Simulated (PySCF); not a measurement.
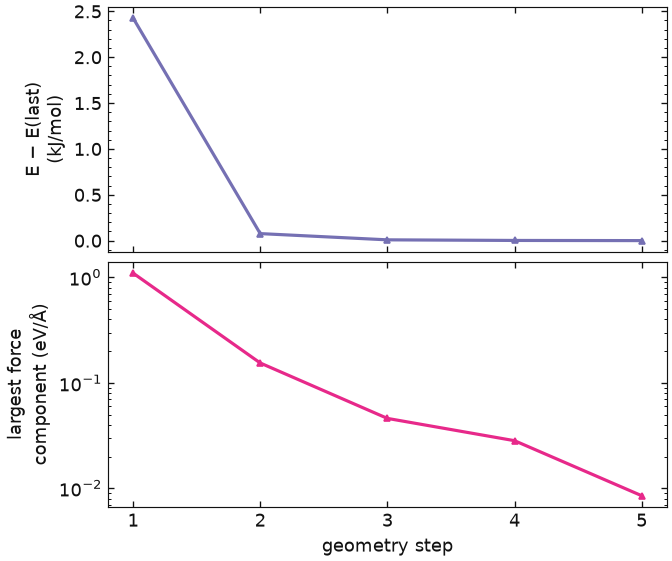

History of a geometry optimisation. The run: MnO2- molecule (charge −1), multiplicity 3, by UKS-based PBE0, Mn def2-SVPD, O def2-SVPD; non-relativistic Hamiltonian; density fitting (PySCF). The start has point group C2v, which is kept. A held symmetry can leave a saddle point.

The optimisation met its thresholds at geometry 5, counting the start as the first. The energy fell by about 2.4 kJ/mol from the first step to the last. The largest force component goes from about 1.1 eV/Å at the start to 9 × 10⁻³ eV/Å at the end.

Run time: the PySCF run behind this (3 atoms in its input) needed 4.3 s of wall time on 4 threads (processor not recorded).
